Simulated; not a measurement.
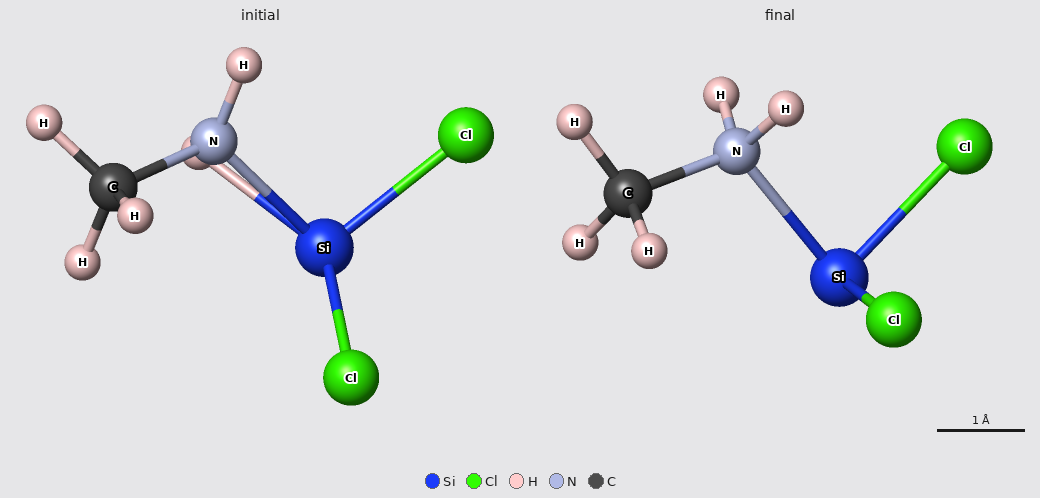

The structure of CH$_{5}$Cl$_{2}$NSi (started from a transition state, displaced along its imaginary mode) before (left) and after (right) a relaxation, at one scale.

A ball-and-stick model, seen at a tilt.

All numbers below come from an electronic-structure code, RKS PBE0-D4/def2-TZVP. Settings: force threshold 0.005 eV/Å; at most 200 steps.

Q: Describe what moved and what it gained.

A: The energy falls by 102.5 kJ/mol in 13 accepted moves (14 points after the start). Largest force component: 1.9 eV/Å at the start, 0.0037 eV/Å at the end. The line search rejected the trial step at point 8 of the run, counted from 0. A Cl atom moves most after the best rigid fit: 0.97 Å. Largest moves by element: Cl 0.97 Å, H 0.71 Å, Si 0.36 Å, C 0.18 Å, N 0.12 Å. Some distances before and after: H–Si 1.830 → 2.509 Å, N–Si 1.957 → 2.019 Å, Cl–Si 2.089 → 2.148 Å, H–N 1.052 → 1.017 Å. Among the angles between lasting bonds that change: Si–N–H 67.3° → 106.8°, H–N–H 124.4° → 106.9°, Cl–Si–N 104.8° → 89.4°. The run took 15 s on 8 threads of AMD EPYC 9R45 96-Core, with other jobs on the host.
